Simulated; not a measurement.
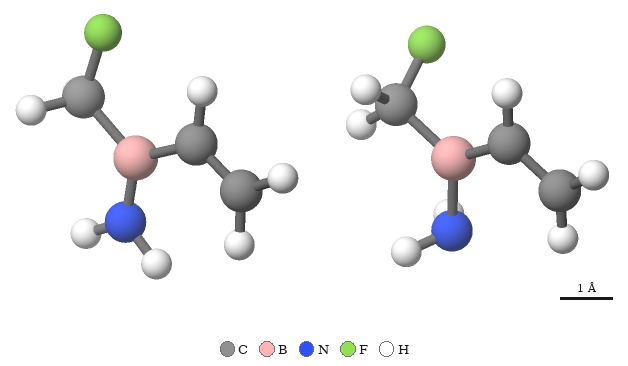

Two geometries of C3H7BFN, drawn at one scale. One is the start of a relaxation, the other its converged end. A ball-and-stick model, seen from a free direction.

The calculation used RKS PBE0/STO-3G. Settings: no spin polarisation; force threshold 0.015 eV/Å; at most 40 steps.

Which of the two is the end point?

Answer. The left one is the relaxed one. The run was meant to prepare an end point of a later path (inversion) calculation, from a guessed geometry; whether the relaxed structure still is that end point isn't judged here. An H atom moves most after the best rigid fit: 1.28 Å. Largest moves by element: H 1.28 Å, F 0.96 Å, N 0.34 Å, C 0.18 Å, B 0.11 Å. Among the contacts that change: B–N 1.628 → 1.386 Å, C–C 1.391 → 1.338 Å, C–H 1.050 → 1.096 Å, B–C 1.572 → 1.607 Å. Bond angles that change, for instance: B–N–H 102.4° → 124.1°, B–N–H 103.9° → 123.7°, H–C–H 123.4° → 114.7°. Among other motions, groups turn about B–C by about 55°. After 25 accepted moves (27 points after the start) the energy has fallen by 219.8 kJ/mol. Largest force component: 5.2 eV/Å at the start, 0.012 eV/Å at the end. The line search rejected the trial steps at points 16, 17 of the run, counted from 0. Cost: 80 s on 1 thread of Arm Neoverse V2, on a shared host, peak memory 0.14 GiB.

Limits of the set-up: STO-3G is a minimal basis, so the numbers are rough.
